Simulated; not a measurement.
## Run report: C₂H₅FNSi, geometry relaxation

C₂H₅FNSi, multiplicity 2, SMILES C=C[Si](N)F, computed with HF/3-21G, UHF.

The geometry comes from this level: PBE0-D4/def2-TZVP. Figures and captions count atoms from 1; the log counts them from 0 in places.

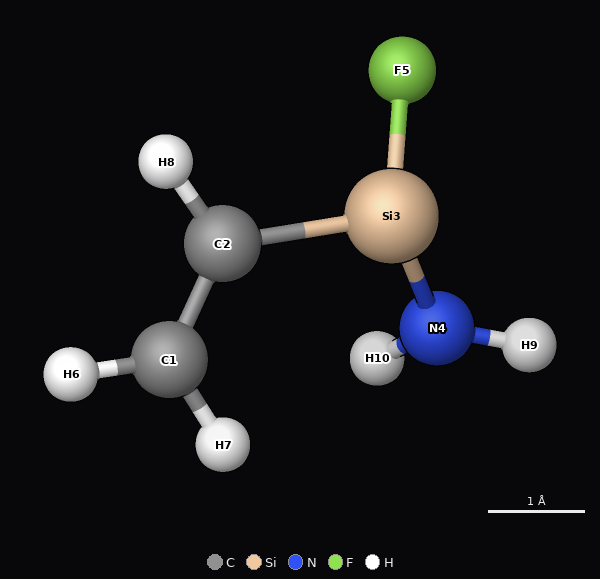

**Figure 1.** The starting structure (ball-and-stick view, seen at a tilt; atoms are numbered from 1 in the order of the input).

Summary

- outcome: converged
- total energy: −518.713417 hartree
- basis functions: 59
- largest force: 0.002 eV/Å
- ⟨S²⟩: 0.895
- SCF solution under orbital rotations: stable
- HOMO (either spin): −8.63 eV
- LUMO (either spin): 1.78 eV
- dipole moment: 2.62 D
- hardware: 1 thread of Arm Neoverse V2, 112 GiB of memory available, shared host
- wall time: 26 s
- peak memory: 0.14 GiB

Notes

⟨S²⟩ is 0.90 against 0.75 for a pure state: the solution is spin-contaminated.

Input file
```yaml
basis:
  gaussian:
    orbitals: 3-21G.json
crystal:
  periodic: [false, false, false]
  atoms:
    - {symbol: C, position_ang: [-0.738300, 1.181200, -0.941900]}
    - {symbol: C, position_ang: [-0.674200, -0.150400, -0.917000]}
    - {symbol: Si, position_ang: [0.666000, -1.076600, -0.046200]}
    - {symbol: "N", position_ang: [1.160300, -0.187000, 1.316700]}
    - {symbol: F, position_ang: [0.086700, -2.544300, 0.286300]}
    - {symbol: H, position_ang: [-1.512500, 1.711600, -1.489100]}
    - {symbol: H, position_ang: [-0.013900, 1.795400, -0.414600]}
    - {symbol: H, position_ang: [-1.408300, -0.721500, -1.482200]}
    - {symbol: H, position_ang: [2.016600, -0.382500, 1.806100]}
    - {symbol: H, position_ang: [0.500900, 0.322900, 1.884900]}
magnetization:
  spin_polarized: true
  initial_magnetization: 1
hamiltonian:
  xc: hf
relax:
  f_tol: 0.002
output: {orbitals: {seedname: orbitals}}
```

Command:
```bash
dft run in.yaml --threads 1 --pin off --max-ram 3480MiB --events-out events.jsonl --progress --plain --runs-dir runs
```

Log
```
The last accepted step is kept in runs//last_step.txt (removed where the run ends without a failure and the disk answers)
Functional definition: HF
  name "HF"
  exchange = exact_x
  correlation = 0
781 factors; integrals over basis functions are off by at most 4.6e-4 eV
mean field evaluation 1: about -14111.8692 eV, gradient 2.5e1 eV
mean field evaluation 2: about -14111.8701 eV, gradient 2.5e1 eV
mean field evaluation 4: about -14114.7278 eV, gradient 2.2e0 eV
mean field evaluation 8: about -14114.8105 eV, gradient 3.2e-1 eV
mean field evaluation 16: about -14114.8433 eV, gradient 1.7e-5 eV
mean field -14114.84327234 eV, -518.7109228740 hartree, gradient 1.6e-5 eV, S^2 0.884786; 0 other end points of the search recorded, 0 dependent functions left out
the calculation of the forces begins
reference -14114.84327234 eV, -518.7109228740 hartree; 24, 23 occupied and 35, 36 virtual orbitals, 781 factors
relax step   1: F+E_penalty+E_count = -14114.84327234 eV  Δ(F+E_penalty+E_count) = +0.000e0 eV  max|allowed force component| = 1.210e0 eV/Å  Δτ_max = 0.0000 Å  (49 SCF iters, accepted)
these checks for a lower state are left out or cut short: starts, cluster_reference, orbital_swaps, neighbouring_geometries, increment
781 factors; integrals over basis functions are off by at most 4.7e-4 eV
mean field -14114.89697937 eV, -518.7128965711 hartree, gradient 6.3e-5 eV, S^2 0.893310; 0 other end points of the search recorded, 0 dependent functions left out
[... from here on the field's lines of each further geometry are left out, up to the last ...]
relax step   2: F+E_penalty+E_count = -14114.89697937 eV  Δ(F+E_penalty+E_count) = -5.371e-2 eV  max|allowed force component| = 5.661e-1 eV/Å  Δτ_max = 0.0859 Å  (41 SCF iters, accepted)
relax step   3: F+E_penalty+E_count = -14114.90737290 eV  Δ(F+E_penalty+E_count) = -1.039e-2 eV  max|allowed force component| = 1.701e-1 eV/Å  Δτ_max = 0.0445 Å  (30 SCF iters, accepted)
relax step   4: F+E_penalty+E_count = -14114.90835922 eV  Δ(F+E_penalty+E_count) = -9.863e-4 eV  max|allowed force component| = 1.060e-1 eV/Å  Δτ_max = 0.0652 Å  (31 SCF iters, accepted)
relax step   5: F+E_penalty+E_count = -14114.89994761 eV  Δ(F+E_penalty+E_count) = +8.412e-3 eV  max|allowed force component| = 4.007e-1 eV/Å  Δτ_max = 0.0366 Å  (33 SCF iters, rejected (line search))
relax step   6: F+E_penalty+E_count = -14114.91060625 eV  Δ(F+E_penalty+E_count) = -2.247e-3 eV  max|allowed force component| = 4.388e-2 eV/Å  Δτ_max = 0.0176 Å  (31 SCF iters, accepted)
relax step   7: F+E_penalty+E_count = -14114.91025647 eV  Δ(F+E_penalty+E_count) = +3.498e-4 eV  max|allowed force component| = 9.391e-2 eV/Å  Δτ_max = 0.0295 Å  (32 SCF iters, rejected (line search))
relax step   8: F+E_penalty+E_count = -14114.91100962 eV  Δ(F+E_penalty+E_count) = -4.034e-4 eV  max|allowed force component| = 2.447e-2 eV/Å  Δτ_max = 0.0145 Å  (33 SCF iters, accepted)
relax step   9: F+E_penalty+E_count = -14114.91101359 eV  Δ(F+E_penalty+E_count) = -3.962e-6 eV  max|allowed force component| = 3.129e-2 eV/Å  Δτ_max = 0.0228 Å  (31 SCF iters, accepted)
relax step  10: F+E_penalty+E_count = -14114.91112341 eV  Δ(F+E_penalty+E_count) = -1.098e-4 eV  max|allowed force component| = 6.962e-3 eV/Å  Δτ_max = 0.0069 Å  (35 SCF iters, accepted)
relax step  11: F+E_penalty+E_count = -14114.91113211 eV  Δ(F+E_penalty+E_count) = -8.698e-6 eV  max|allowed force component| = 4.499e-3 eV/Å  Δτ_max = 0.0020 Å  (35 SCF iters, accepted)
relax step  12: F+E_penalty+E_count = -14114.91113214 eV  Δ(F+E_penalty+E_count) = -3.656e-8 eV  max|allowed force component| = 8.930e-3 eV/Å  Δτ_max = 0.0054 Å  (35 SCF iters, accepted)
relax step  13: F+E_penalty+E_count = -14114.91113644 eV  Δ(F+E_penalty+E_count) = -4.294e-6 eV  max|allowed force component| = 6.438e-3 eV/Å  Δτ_max = 0.0023 Å  (36 SCF iters, accepted)
the calculation of the forces begins
reference -14114.91114017 eV, -518.7134169709 hartree; 24, 23 occupied and 35, 36 virtual orbitals, 781 factors
relax step  14: F+E_penalty+E_count = -14114.91114017 eV  Δ(F+E_penalty+E_count) = -3.735e-6 eV  max|allowed force component| = 1.751e-3 eV/Å  Δτ_max = 0.0023 Å  (36 SCF iters, accepted)
781 factors; integrals over basis functions are off by at most 4.7e-4 eV
mean field evaluation 96: about -14114.8736 eV, gradient 3.4e-1 eV
```

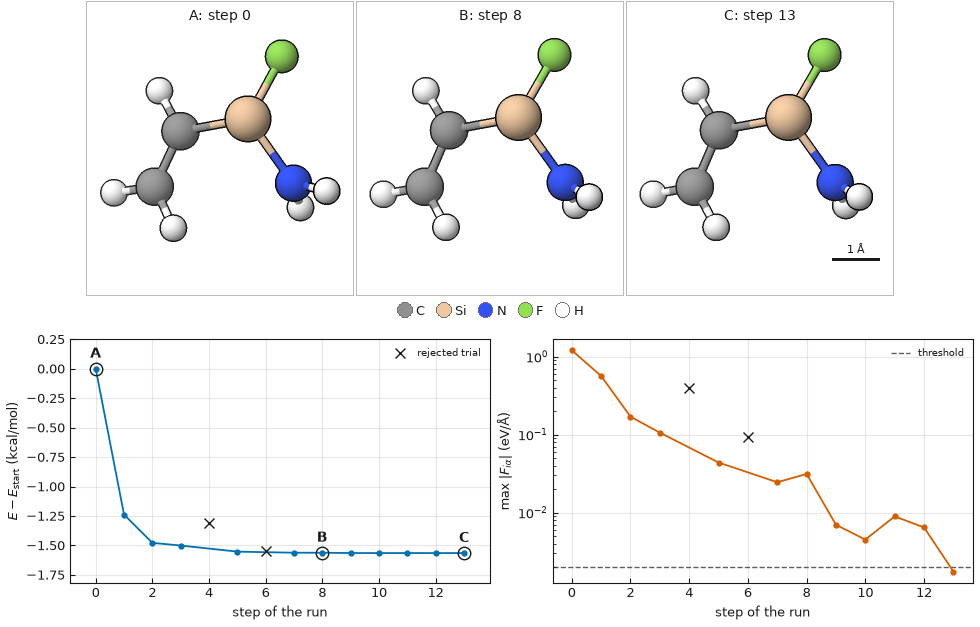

**Figure 2.** Frames of the relaxation (ball-and-stick view, seen at a tilt) above the curves, on which the letters mark them (the first geometry is step 0 here and step 1 in the log).

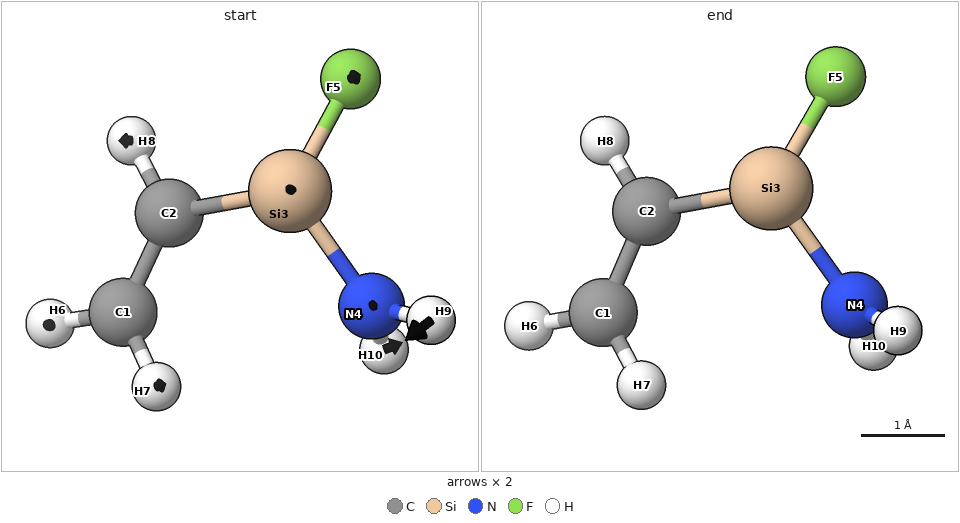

**Figure 3.** Before (left) and after (right) the relaxation, at one scale (ball-and-stick view, seen at a tilt). The black arrows give the displacements, magnified 2 times. The energy falls by 1.57 kcal/mol in 13 geometry steps. The largest force component goes from 1.2 to 0.0018 eV/Å. The line search rejected the trial steps at points 4, 6 (counted from 0) and went back. H9 moves most after the best rigid fit: 0.22 Å. Largest moves by element: H 0.22 Å, F 0.09 Å, Si 0.05 Å, N 0.04 Å, C 0.04 Å. Distances before and after: Si3–F5 1.613 → 1.638 Å, Si3–N4 1.701 → 1.726 Å, C2–Si3 1.847 → 1.869 Å, C1–H6 1.086 → 1.074 Å. (Atoms are counted from 1 in the order of the input.)

```
mean field -14114.91114017 eV, -518.7134169709 hartree, gradient 6.4e-5 eV, S^2 0.895068; 1 other end points of the search recorded, 0 dependent functions left out
the calculation of the forces begins
reference -14114.91114017 eV, -518.7134169709 hartree; 24, 23 occupied and 35, 36 virtual orbitals, 781 factors
Total energy: -14114.91114017 eV, -518.7134169709 hartree
Atom 0 at    -0.735121     1.183134    -0.939776 Å, force     0.000485    -0.000513     0.000008 eV/Å
Atom 1 at    -0.692441    -0.155838    -0.950116 Å, force    -0.000766     0.000591     0.001751 eV/Å
Atom 2 at     0.630576    -1.107220    -0.033903 Å, force     0.000537     0.000482    -0.001386 eV/Å
Atom 3 at     1.142304    -0.211818     1.349523 Å, force     0.000016     0.000788     0.000899 eV/Å
Atom 4 at     0.042973    -2.588162     0.347483 Å, force    -0.000461    -0.000728     0.000482 eV/Å
Atom 5 at    -1.457519     1.738672    -1.508842 Å, force    -0.000367    -0.000170     0.000117 eV/Å
Atom 6 at    -0.043125     1.759782    -0.354215 Å, force     0.000207     0.000097    -0.000406 eV/Å
Atom 7 at    -1.392472    -0.693825    -1.566322 Å, force     0.000603    -0.000028    -0.000952 eV/Å
Atom 8 at     2.084463    -0.214518     1.682248 Å, force    -0.000183    -0.000332    -0.000418 eV/Å
Atom 9 at     0.503664     0.238592     1.976920 Å, force    -0.000069    -0.000186    -0.000096 eV/Å
Dipole moment:     0.173683     0.516540     0.041140 e Å
```

Trajectory as extended XYZ (Å, eV, eV/Å), 10 of the 14 frames kept, from step=1 to step=14
```
10
Properties=species:S:1:pos:R:3:forces:R:3 step=1 energy=-14114.84327
C    -0.7383    1.1812   -0.9419   -0.0709   0.7104  -0.0704
C    -0.6742   -0.1504   -0.9170   -0.5786  -0.1987  -0.4321
Si    0.6660   -1.0766   -0.0462    0.4538   0.2746  -0.9107
N     1.1603   -0.1870    1.3167    0.1548   0.2159   1.2095
F     0.0867   -2.5443    0.2863   -0.3404  -1.0156   0.3214
H    -1.5125    1.7116   -1.4891    0.3339  -0.1715   0.2296
H    -0.0139    1.7954   -0.4146   -0.3003  -0.2332  -0.2058
H    -1.4083   -0.7215   -1.4822    0.2602   0.2379   0.1993
H     2.0166   -0.3825    1.8061   -0.1315   0.2277  -0.1801
H     0.5009    0.3229    1.8849    0.2189  -0.0474  -0.1607
10
Properties=species:S:1:pos:R:3:forces:R:3 step=2 energy=-14114.89698
C    -0.7374    1.1873   -0.9481   -0.0068   0.2163   0.0328
C    -0.6900   -0.1491   -0.9203   -0.2003  -0.0792  -0.1856
Si    0.6506   -1.0962   -0.0408    0.2285   0.2501  -0.3067
N     1.1420   -0.2173    1.3495    0.4335   0.0977   0.5661
F     0.0881   -2.5870    0.2838   -0.1671  -0.4333   0.1557
H    -1.4872    1.7261   -1.5033    0.0816  -0.0608   0.0527
H    -0.0251    1.7877   -0.4069   -0.0588  -0.0623  -0.0560
H    -1.4145   -0.7049   -1.4970    0.0599   0.0647   0.0500
H     2.0540   -0.3127    1.7729   -0.4492   0.0855  -0.2426
H     0.5027    0.3148    1.9132    0.0787  -0.0786  -0.0664
10
Properties=species:S:1:pos:R:3:forces:R:3 step=4 energy=-14114.90836
C    -0.7441    1.1857   -0.9397    0.0334   0.0572  -0.0910
C    -0.6846   -0.1518   -0.9442   -0.0342   0.0226   0.0197
Si    0.6385   -1.1018   -0.0308    0.0856  -0.0081  -0.0997
N     1.1528   -0.2207    1.3585    0.0217  -0.0062  -0.0171
F     0.0361   -2.5803    0.3279   -0.0115  -0.0835   0.0503
H    -1.4783    1.7269   -1.5079   -0.0041  -0.0001   0.0092
H    -0.0476    1.7813   -0.3788   -0.0116  -0.0299   0.0521
H    -1.3847   -0.6987   -1.5529   -0.0085  -0.0017   0.0161
H     2.0872   -0.2517    1.7158   -0.1060   0.0212  -0.0195
H     0.5080    0.2599    1.9551    0.0351   0.0286   0.0797
10
Properties=species:S:1:pos:R:3:forces:R:3 step=5 energy=-14114.89995 accepted=F
C    -0.7167    1.1864   -0.9622   -0.2599  -0.0625   0.4007
C    -0.6914   -0.1543   -0.9466    0.1601   0.0178  -0.0467
Si    0.6405   -1.1100   -0.0396   -0.1454  -0.0762   0.1439
N     1.1436   -0.2157    1.3513   -0.0907  -0.0559  -0.1720
F     0.0504   -2.5969    0.3391    0.0813   0.1845  -0.0566
H    -1.4619    1.7377   -1.5030    0.0400   0.0228  -0.1267
H    -0.0531    1.7655   -0.3462    0.1392  -0.0093  -0.1588
H    -1.4050   -0.6932   -1.5439   -0.0042  -0.0259  -0.0667
H     2.0782   -0.2256    1.6983    0.0881  -0.0011   0.0468
H     0.4988    0.2550    1.9559   -0.0085   0.0057   0.0362
10
Properties=species:S:1:pos:R:3:forces:R:3 step=7 energy=-14114.91026 accepted=F
C    -0.7331    1.1835   -0.9413   -0.0085   0.0236   0.0196
C    -0.6969   -0.1556   -0.9492   -0.0223  -0.0293   0.0224
Si    0.6248   -1.1071   -0.0313    0.0939  -0.0343  -0.0509
N     1.1404   -0.2101    1.3500   -0.0657  -0.0117   0.0023
F     0.0580   -2.5986    0.3444   -0.0271   0.0608   0.0081
H    -1.4567    1.7415   -1.5062    0.0091  -0.0015  -0.0181
H    -0.0366    1.7581   -0.3591   -0.0036  -0.0004   0.0042
H    -1.3999   -0.6903   -1.5651    0.0056  -0.0066   0.0125
H     2.0810   -0.2171    1.6860    0.0187  -0.0050  -0.0073
H     0.5023    0.2446    1.9748   -0.0001   0.0045   0.0072
10
Properties=species:S:1:pos:R:3:forces:R:3 step=8 energy=-14114.91101
C    -0.7349    1.1843   -0.9407   -0.0007   0.0019   0.0020
C    -0.6926   -0.1547   -0.9459   -0.0029   0.0000  -0.0014
Si    0.6346   -1.1063   -0.0359    0.0040  -0.0119   0.0038
N     1.1429   -0.2131    1.3502   -0.0245  -0.0040  -0.0124
F     0.0513   -2.5910    0.3392    0.0033   0.0164  -0.0011
H    -1.4617    1.7371   -1.5069    0.0003   0.0006   0.0004
H    -0.0392    1.7645   -0.3629    0.0017  -0.0058  -0.0005
H    -1.3976   -0.6941   -1.5552    0.0017  -0.0004  -0.0016
H     2.0798   -0.2279    1.6965    0.0073   0.0039   0.0027
H     0.5008    0.2499    1.9648    0.0098  -0.0006   0.0080
10
Properties=species:S:1:pos:R:3:forces:R:3 step=10 energy=-14114.91112
C    -0.7343    1.1833   -0.9403   -0.0010   0.0009   0.0008
C    -0.6937   -0.1557   -0.9484    0.0010  -0.0034  -0.0017
Si    0.6315   -1.1065   -0.0348    0.0046   0.0030  -0.0009
N     1.1413   -0.2121    1.3500    0.0070   0.0016   0.0017
F     0.0474   -2.5894    0.3437   -0.0034  -0.0037   0.0024
H    -1.4576    1.7391   -1.5080    0.0003   0.0001   0.0003
H    -0.0393    1.7596   -0.3580   -0.0016   0.0020  -0.0003
H    -1.3962   -0.6939   -1.5618    0.0018   0.0017   0.0013
H     2.0825   -0.2157    1.6858   -0.0061  -0.0023  -0.0053
H     0.5016    0.2403    1.9748   -0.0026   0.0001   0.0017
10
Properties=species:S:1:pos:R:3:forces:R:3 step=11 energy=-14114.91113
C    -0.7344    1.1832   -0.9402   -0.0015   0.0002   0.0019
C    -0.6931   -0.1558   -0.9491   -0.0010  -0.0007   0.0002
Si    0.6314   -1.1068   -0.0346    0.0034   0.0026  -0.0033
N     1.1417   -0.2118    1.3496    0.0045   0.0009   0.0040
F     0.0460   -2.5889    0.3450   -0.0027  -0.0040   0.0020
H    -1.4579    1.7389   -1.5079    0.0004  -0.0003  -0.0007
H    -0.0405    1.7598   -0.3569   -0.0001   0.0009  -0.0008
H    -1.3950   -0.6940   -1.5630    0.0018   0.0009  -0.0004
H     2.0830   -0.2158    1.6850   -0.0037  -0.0008  -0.0036
H     0.5021    0.2399    1.9751   -0.0011   0.0004   0.0006
10
Properties=species:S:1:pos:R:3:forces:R:3 step=13 energy=-14114.91114
C    -0.7352    1.1830   -0.9398   -0.0043  -0.0004   0.0064
C    -0.6924   -0.1560   -0.9504    0.0045   0.0020  -0.0037
Si    0.6301   -1.1075   -0.0336   -0.0028   0.0005  -0.0016
N     1.1426   -0.2117    1.3492   -0.0014   0.0013   0.0030
F     0.0415   -2.5878    0.3488    0.0005  -0.0011   0.0002
H    -1.4573    1.7386   -1.5090    0.0009  -0.0004  -0.0023
H    -0.0445    1.7596   -0.3526    0.0020  -0.0004  -0.0018
H    -1.3911   -0.6938   -1.5682   -0.0020  -0.0008   0.0005
H     2.0851   -0.2139    1.6808    0.0015   0.0003   0.0009
H     0.5044    0.2380    1.9777    0.0012  -0.0009  -0.0017
10
Properties=species:S:1:pos:R:3:forces:R:3 step=14 energy=-14114.91114
C    -0.7351    1.1831   -0.9398    0.0005  -0.0005   0.0000
C    -0.6924   -0.1558   -0.9501   -0.0008   0.0006   0.0018
Si    0.6306   -1.1072   -0.0339    0.0005   0.0005  -0.0014
N     1.1423   -0.2118    1.3495    0.0000   0.0008   0.0009
F     0.0430   -2.5882    0.3475   -0.0005  -0.0007   0.0005
H    -1.4575    1.7387   -1.5088   -0.0004  -0.0002   0.0001
H    -0.0431    1.7598   -0.3542    0.0002   0.0001  -0.0004
H    -1.3925   -0.6938   -1.5663    0.0006   0.0000  -0.0010
H     2.0845   -0.2145    1.6822   -0.0002  -0.0003  -0.0004
H     0.5037    0.2386    1.9769   -0.0001  -0.0002  -0.0001
```

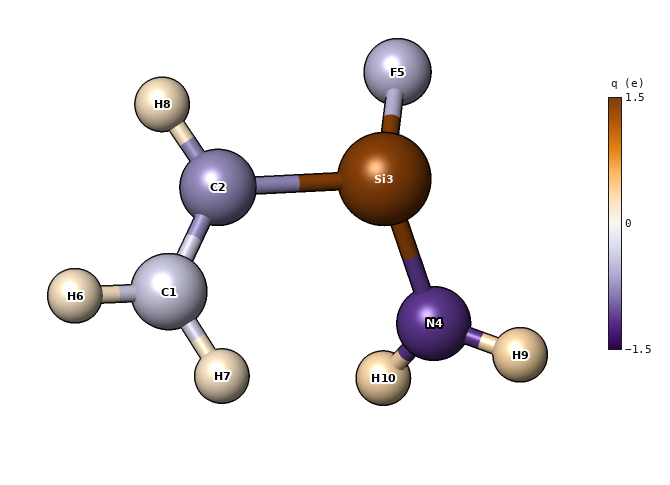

**Figure 4.** Mulliken charges, as the colour of each atom (ball-and-stick view, seen at a tilt; atoms are numbered from 1 in the order of the input; Mulliken charges depend strongly on the basis). By element: C −0.76 to −0.39, Si +1.44, N −1.13, F −0.52 and H +0.22 to +0.34 e.
